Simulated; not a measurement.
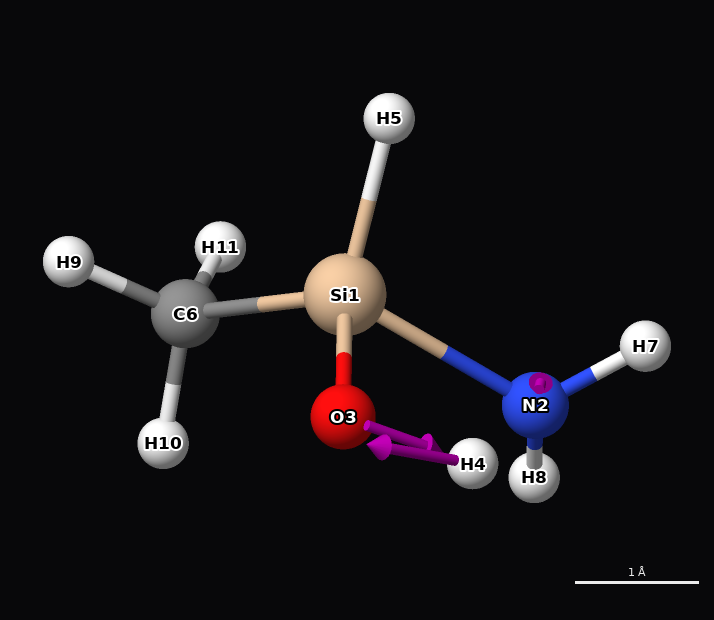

Arrows show the forces on the atoms, 0.7 Å of arrow for 1 eV/Å; forces under a tenth of the largest aren't drawn. Level of theory: PBE0-D4/def2-SVP.

On which atom is the force largest, and how large is it?

On H4: 1.38 eV/Å.

List the force components in the frame of the picture (x right, y up, z towards the viewer), in eV/Å.

| atom | Fx | Fy | Fz |
| --- | --- | --- | --- |
| Si1 | 0.11 | −0.06 | −0.04 |
| N2 | 0.05 | 0.20 | −0.31 |
| O3 | 0.89 | −0.32 | −0.56 |
| H4 | −1.04 | 0.19 | 0.89 |
| H5 | 0.00 | −0.01 | 0.00 |
| C6 | 0.01 | 0.00 | 0.00 |
| H7 | −0.01 | 0.01 | 0.01 |
| H8 | −0.01 | 0.00 | 0.01 |
| H9 | 0.01 | 0.00 | 0.00 |
| H10 | 0.00 | 0.00 | 0.00 |
| H11 | −0.01 | 0.00 | 0.00 |

The PBE0-D4/def2-SVP run behind this (11 atoms in its input) took 48 s (wall time) on 4 threads of Arm Neoverse V1. The host was shared, so the time is rough. The program was a development build.
